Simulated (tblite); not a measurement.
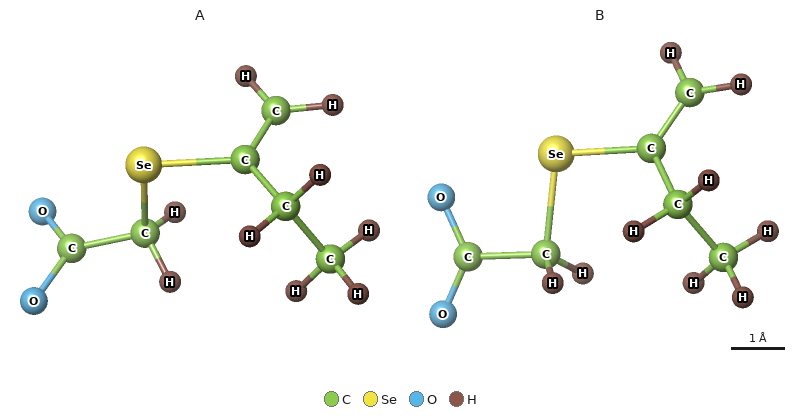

Two geometries of C$_{6}$H$_{9}$O$_{2}$Se (charge −1), drawn at one scale. One is the start of a relaxation, the other its converged end. A ball-and-stick model, seen at a tilt.

Computed with GFN2-xTB geometry optimisation, gas phase (tblite). 

Question: Which of the two is the end point?

Answer: Structure B is the relaxed one. The largest move after the best rigid fit is that of an H atom, 1.23 Å. Largest moves by element: H 1.23 Å, O 1.01 Å, Se 1.01 Å, C 0.48 Å. Some distances before and after: O–Se 3.494 → 2.492 Å, C–O 1.385 → 1.227 Å, C–C 1.496 → 1.573 Å, C–H 1.119 → 1.096 Å. Among the angles between lasting bonds that change: O–C–O 119.1° → 130.0°, C–Se–C 91.3° → 101.1°, Se–C–C 109.3° → 99.7°. Among other motions, groups turn about C–C by about 90°, C–Se by about 55°. Over 98 geometry steps the energy falls by 118.7 kJ/mol.

Cost: a run of the GFN2-xTB geometry optimisation behind this (18 atoms in its input) took 1.5 s of wall time on one thread of Intel Xeon, with a peak memory of 0.18 GiB. The host was shared, so the time is rough.
